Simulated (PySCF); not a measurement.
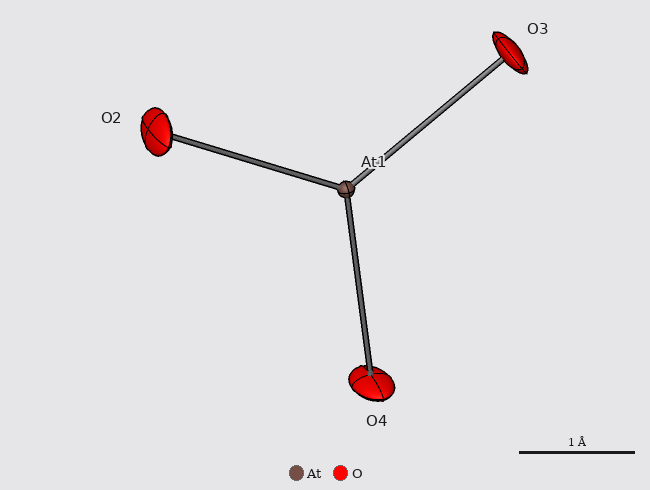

Displacement ellipsoids at the 50 % level, enlarged 1.5 times, from the internal vibrations of the free molecule (harmonic, no overall translation or rotation; no half-axis is drawn under 0.075 Å). The species has charge +1 and is a spin singlet. Vibrations computed with RKS-based PBE0, At def2-TZVP with ECP60, O def2-TZVP; scalar-relativistic core potentials; density fitting (PySCF 2.14.0). Temperature: 200 K.

List U_eq and the three principal root-mean-square amplitudes for each kind of atom.

```tsv
atom	U_eq (Å²)	rms amplitudes (Å)
At1	0.00051	0.008, 0.008, 0.037
O2, O3, O4	0.0113	0.037, 0.077, 0.163
```

This isn't the lowest structure that the search found: a singlet minimum of Cs symmetry lies 216 kJ/mol lower at the level of the geometry.

Time and hardware: one of the runs behind this, made with PySCF (4 atoms in its input), took 22 s on 4 threads (processor not recorded).
